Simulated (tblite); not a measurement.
# Property calculation of Ga2H2Cl2F2

- system: Ga2H2Cl2F2, SMILES [Cl][GaH-]1[F+][GaH-]([Cl])[F+]1
- method: GFN2-xTB, R-SCC (tblite 0.8.0)

The geometry was optimised with GFN2-xTB.

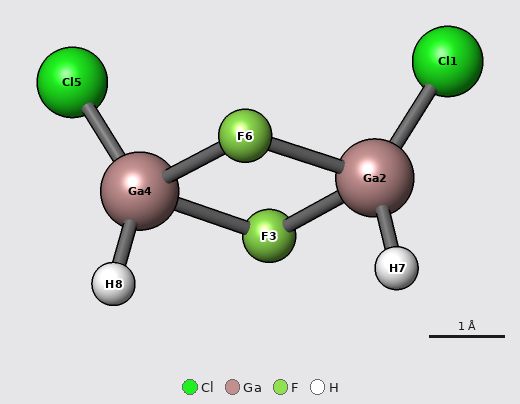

Fig. 1: The structure (ball-and-stick view, seen at a tilt; atoms are numbered from 1 in the order of the input). Sticks mark near contacts. Bond lengths as drawn: Cl–Ga 2.06 Å, F–Ga 2.03 Å and Ga–H 1.51 Å.

Input (xtb_job.py)
```python
import json
import numpy as np
from tblite.interface import Calculator
from tblite.interface import symbols_to_numbers

symbols = list(map(str, np.loadtxt("input.xyz", skiprows=2, usecols=0, dtype=str, ndmin=1)))
numbers = np.array(symbols_to_numbers(symbols))
positions = np.loadtxt("input.xyz", skiprows=2, usecols=(1, 2, 3), ndmin=2) / 0.529177210903

def energy(solvent=None):
    calculator = Calculator("GFN2-xTB", numbers, positions, charge=0, uhf=0)
    calculator.set("verbosity", 0)
    if solvent:
        calculator.add("gbsa-solvation", solvent)
    return calculator.singlepoint()

res = energy()
solvents = ["thf", "methanol", "ether", "cs2", "chcl3", "benzene"]
runs = [energy(s) for s in solvents]
print(f"gas phase: E = {res.get('energy'):.8f} Eh, dipole {np.linalg.norm(res.get('dipole')) * 2.541746:.3f} D")
print("solvent          dG(solv)/eV   dipole/D")
for s, x in zip(solvents, runs):
    print(f"{s:<14} {(x.get('energy') - res.get('energy')) * 27.211386:12.4f} {np.linalg.norm(x.get('dipole')) * 2.541746:12.3f}")
out = {k: np.asarray(res.get(k)).tolist() for k in ("energy", "gradient", "charges", "dipole", "orbital-energies", "orbital-occupations")}
out.update(symbols=symbols, positions=(positions * 0.529177210903).tolist(), state_energies=[float(x.get("energy")) for x in runs], state_dipoles=[float(np.linalg.norm(x.get("dipole"))) for x in runs])
json.dump(out, open("results.json", "w"))
```

File input.xyz
```
8

Cl     0.380170     2.479481     1.812005
Ga     1.115533     0.960157     0.637855
F      0.008493     0.686681    -1.037335
Ga    -0.995210    -1.041343    -0.705859
Cl    -2.990996    -0.716027    -0.333392
F      0.143015    -0.790053     0.952402
H      2.440774     0.416104     0.146070
H     -0.101769    -1.994998    -1.471745
```

Launch command:
```bash
python xtb_job.py
```

The program's output
```
gas phase: E = -22.28174549 Eh, dipole 1.510 D
solvent          dG(solv)/eV   dipole/D
thf                 -0.3202        1.830
methanol            -0.2738        1.755
ether               -0.3369        1.758
cs2                 -0.3282        1.622
chcl3               -0.3715        1.691
benzene             -0.3347        1.650
```

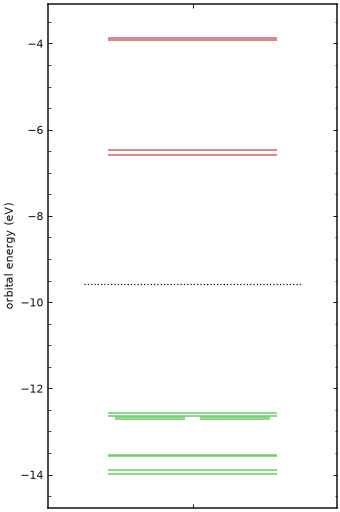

Fig. 2: Orbital energies near the frontier; the dotted line parts filled from empty levels, and levels within 0.02 eV of each other stand side by side. Highest filled −12.56 eV, lowest empty −6.60 eV, 5.96 eV apart.

Summary

```csv
quantity,value
outcome,converged
total energy,−22.281745 hartree
basis functions,46
largest force,0.005 eV/Å
HOMO,−12.56 eV
LUMO,−6.60 eV
dipole moment,1.51 D
hardware,"1 thread of Intel Xeon (Sapphire Rapids), 64 GiB of memory available, shared host"
peak memory,0.064 GiB
```

The tblite run behind this (8 atoms in its input) needed 0.16 s on one thread of Intel Xeon Platinum 8488C (Sapphire Rapids). The machine was shared with other jobs.
